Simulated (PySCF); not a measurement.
C₂H₇NSi₂ (SMILES N#CC([SiH3])[SiH3])

```json
{"atom": "N", "x (Å)": "-0.1586", "y (Å)": "2.1166", "z (Å)": "-1.8533"}
{"atom": "C", "x (Å)": "-0.0493", "y (Å)": "1.1011", "z (Å)": "-1.3374"}
{"atom": "C", "x (Å)": "0.0913", "y (Å)": "-0.1416", "z (Å)": "-0.5144"}
{"atom": "Si", "x (Å)": "-1.5706", "y (Å)": "-0.5997", "z (Å)": "0.3438"}
{"atom": "Si", "x (Å)": "1.6362", "y (Å)": "0.1522", "z (Å)": "0.5691"}
{"atom": "H", "x (Å)": "0.4257", "y (Å)": "-0.9433", "z (Å)": "-1.2228"}
{"atom": "H", "x (Å)": "-1.9898", "y (Å)": "0.4727", "z (Å)": "1.3379"}
{"atom": "H", "x (Å)": "-1.3391", "y (Å)": "-1.7256", "z (Å)": "1.1906"}
{"atom": "H", "x (Å)": "-2.4904", "y (Å)": "-0.9117", "z (Å)": "-0.8106"}
{"atom": "H", "x (Å)": "2.7209", "y (Å)": "0.4582", "z (Å)": "-0.3613"}
{"atom": "H", "x (Å)": "1.4277", "y (Å)": "1.2890", "z (Å)": "1.3944"}
{"atom": "H", "x (Å)": "1.9262", "y (Å)": "-1.0710", "z (Å)": "1.3235"}
```

Geometry: GFN2-xTB, MD frame at 250 fs, 200 K.

Level of theory: PySCF 2.14.0, PBE0/pcSseg-1, SCF density, gas phase, non-relativistic.

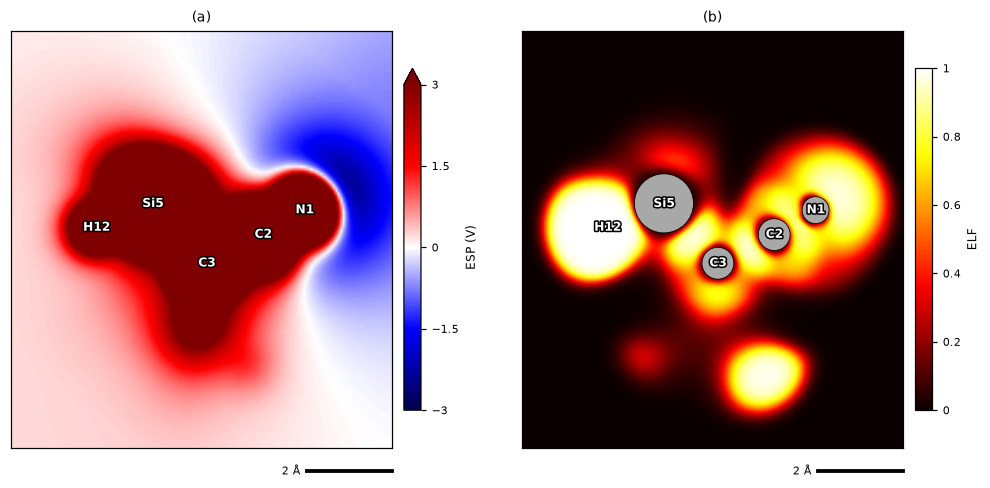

Figure 1. (a) molecular electrostatic potential; (b) ELF on the plane of atoms C2, C3 and Si5. Grey discs cover the atomic cores in the ELF map.

> Read the bonding off the picture.

The section cuts through N, C, Si and H sites.
C–N (1.14 Å): the ELF peaks at about 0.85 between the atoms: a short, multiple covalent bond.
C–C (1.50 Å): the ELF peaks at about 0.95 between the atoms (a covalent bond).
C–Si (1.91 Å): the ELF peaks at about 0.95 between the atoms; a shared electron pair.
The ELF also peaks beside N1, away from the bonds: lone-pair regions.
In this plane, outside the dense part of the molecule, the potential is most negative (−2.3 V) near N1.

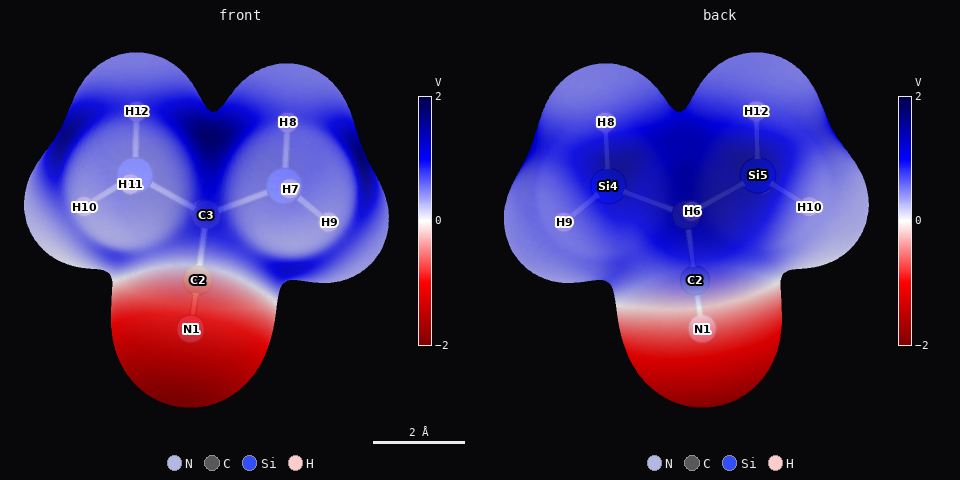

Figure 2. The electrostatic potential painted on the density surface at 0.002 e/bohr³, seen from the front and from behind; red is negative and blue positive.

> Describe the electrostatic potential map.

The most negative region (about −1.9 V, or −44 kcal/mol for a unit charge) lies over N1, the most positive (about +1.7 V, or +39 kcal/mol for a unit charge) over Si4 and Si5. N1 is a likely acceptor of a hydrogen bond.

Timing: the PBE0/pcSseg-1 NMR shielding run behind this (12 atoms in its input) took 44 s of wall time on one thread (processor not recorded).
